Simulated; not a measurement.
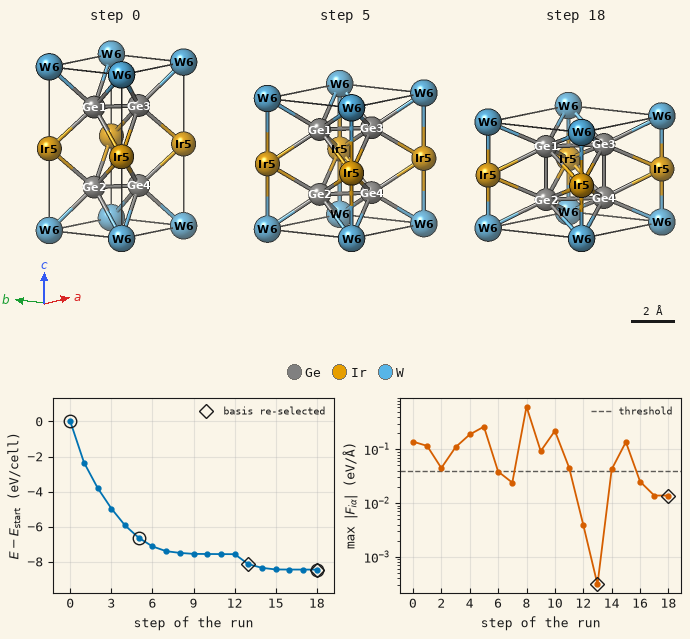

Frames of a relaxation of solid Ge$_{4}$IrW (a generated structure, set up in P6/mmm) (coarse preliminary run), marked on the history of the run. A ball-and-stick model of the cell of the calculation, seen from a free direction.

These are results of DFT PBE, scalar-relativistic, plane waves, PAW, not measurements.

The input:
```yaml
crystal:
  lattice:
    - [3.65406074, 0.0, 0.0]
    - [-1.82703037, 3.16450943, 0.0]
    - [0.0, 0.0, 7.94122156]
  atoms:
    - { symbol: Ge, position: [0.33333333, 0.66666667, 0.74444085] }
    - { symbol: Ge, position: [0.33333333, 0.66666667, 0.25555915] }
    - { symbol: Ge, position: [0.66666667, 0.33333333, 0.74444085] }
    - { symbol: Ge, position: [0.66666667, 0.33333333, 0.25555915] }
    - { symbol: Ir, position: [0.0, 0.0, 0.5] }
    - { symbol: W, position: [0.0, 0.0, 0.0] }
basis:
  ecutwfc: 420
kpoints:
  mp_grid: { grid: [6, 6, 2] }
hamiltonian:
  xc: pbe
scf:
  occupations: { method: gaussian, width: 0.1 }
  lower_state_search: "off"
output:
  forces: true
  stress: true
  eigenvalues: true
relax:
  adjacent_minimum: "off"
  f_tol: 0.04
  max_steps: 70
  cell: { stress_tol: 0.4 }
```

Command:
```bash
dft run input.yaml --threads 1 --pin off --max-ram 2560MiB --backend cpu --events-out ev --progress --plain --runs-dir out
```

Q: Describe the path.

A: The largest moves relative to the cell, 0.032 Å, are those of Ge1, Ge2, Ge3 and Ge4. Ge3 goes along +c. Ir and W stay in place. The drawn cell changes as follows: a = b 3.654 → 4.727 Å (+29.4 %), c 7.941 → 5.147 Å (−35.2 %); the volume changes by +8.5 %. Near-neighbour distances that change, for instance: Ge1–Ge2 4.059 → 2.566 Å, Ir5–W6 3.971 → 2.573 Å, Ge1–Ge2 (another image) 3.882 → 2.581 Å, Ge1–Ge3 2.110 → 2.729 Å. New near contacts form: Ir5–W6 (3.97 → 2.57 Å). The space group stays P6/mmm (No. 191). The energy falls by 8.454 eV per cell of the calculation in 16 accepted moves (18 points after the start). The largest force component goes from 0.14 to 0.014 eV/Å. Pressure: 36.45 GPa at the start and 0.05 GPa at the end. The SCF was repeated twice at an unchanged geometry on a basis and grid sized afresh for the cell, which shifted the energy by 0.569 eV per cell of the calculation at most. Energy changes below include the shifts from bases selected anew. From step 0 to 5: Ge atoms move most (0.02 Å), volume +8.4 %, energy −6.639 eV per cell of the calculation. From step 5 to 18: energy −1.815 eV per cell of the calculation.

Limits of the set-up: the k-point mesh may be coarse for a cell with partly filled bands.

Time and hardware: the PBE cell relaxation behind this (6 atoms in its input) took 1.9 min (wall time) on one thread of Intel Xeon at 2.7 GHz, with a peak memory of 0.45 GiB. The host was shared, so the time is rough. The program was a development build.
